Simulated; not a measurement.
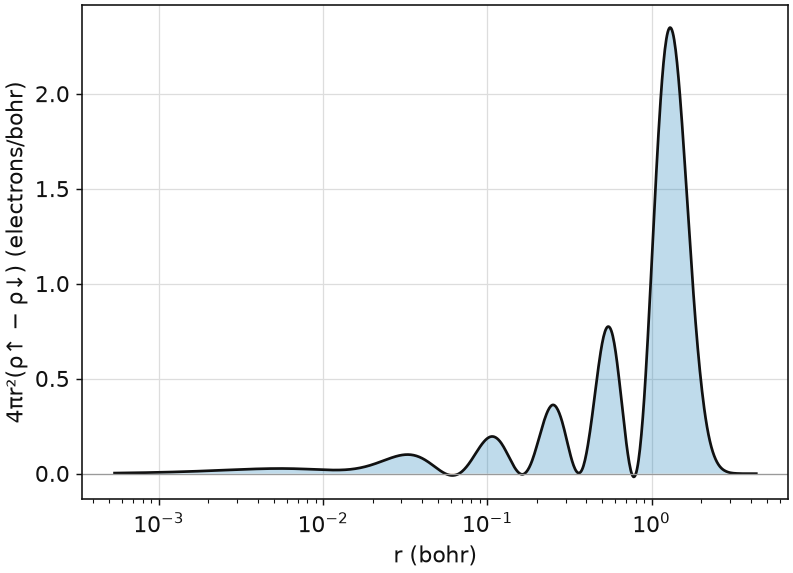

Np¹³⁺ (Z = 93, 80 electrons); electrons: [Xe] 4f14 5d10 6s1 6p1 (high spin). Computed with the in-house radial solver: scalar-relativistic Kohn-Sham, PBEsol, spin-polarised, spherical densities, finite nucleus.

The plot shows the radial spin density.

Q: What does the plot show?

Answer: The curve integrates to 2 unpaired electrons, held by 6s (+1) and 6p (+1). Its largest value, 2.35 electrons/bohr, lies near r = 1.3 bohr. Regions of the opposite sign are negligible.

Time and hardware: the run behind this took 0.3 s on one thread (processor not recorded).
